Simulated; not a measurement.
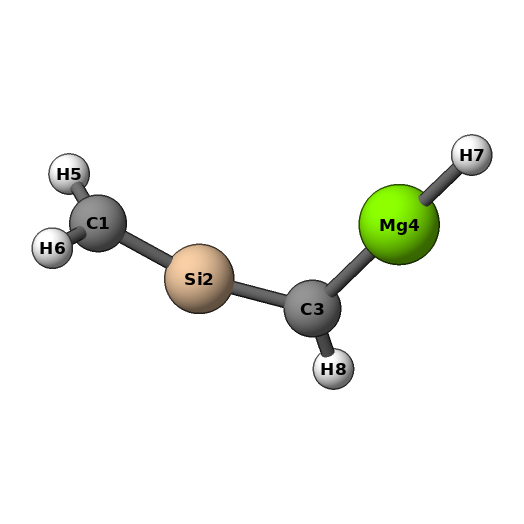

The questions are on Mulliken charges. The geometry was computed by an optimisation with PBE0-D4/def2-TZVP. No frequency run is at hand to confirm it as a minimum. Level of theory: RKS PBE0-D4/def2-TZVP.

Give the Mulliken charges atom by atom.

| atom | value (e) |
| --- | --- |
| C1 | −0.48 |
| Si2 | 0.21 |
| C3 | −0.55 |
| Mg4 | 0.46 |
| H5 | 0.16 |
| H6 | 0.16 |
| H7 | −0.12 |
| H8 | 0.17 |

Mulliken values depend strongly on the basis set and can even reverse the polarity of a bond.

Run time: the PBE0-D4/def2-TZVP run behind this (8 atoms in its input) took 48 s of wall time on 2 threads of Arm Neoverse V1. The host was shared, and the program was a development build.
